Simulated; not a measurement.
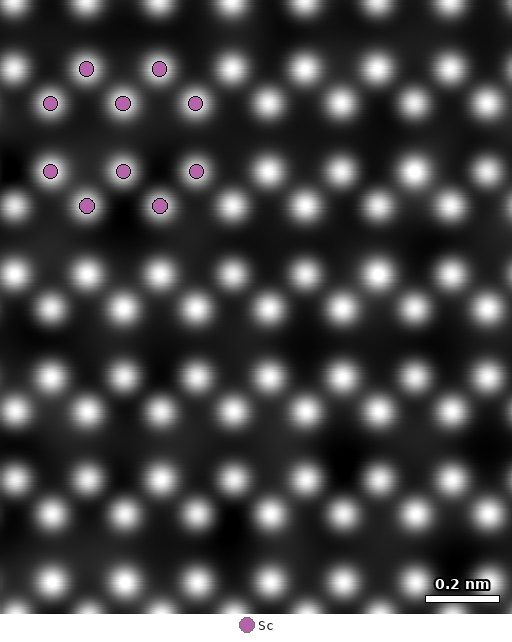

Dark-field STEM-like image of Sc (P6_3/mmc, No. 194) along [201]. Simulation: incoherent imaging, intensity Z^1.8 per atom, probe width 0.72 Å, thin sample. A slight drift and the speckle of an amorphous layer were added. Structure used: the input geometry of an electronic-structure calculation (not necessarily at equilibrium).

Coloured dots in one corner mark the columns of the model.

> Interpret the image.

The columns repeat on a centred rectangular net of 2.04 × 5.75 Å (plane group c2mm). All columns are alike (Sc). The shortest distance between visible columns is 1.40 Å in projection. Along the beam the structure repeats every 8.41 Å (by the cell; the image doesn't show it).

Time and hardware: a run of the calculation behind this (2 atoms in its input, 3 SCF iterations) took 58 s on 4 threads (processor not recorded). The program was a development build.
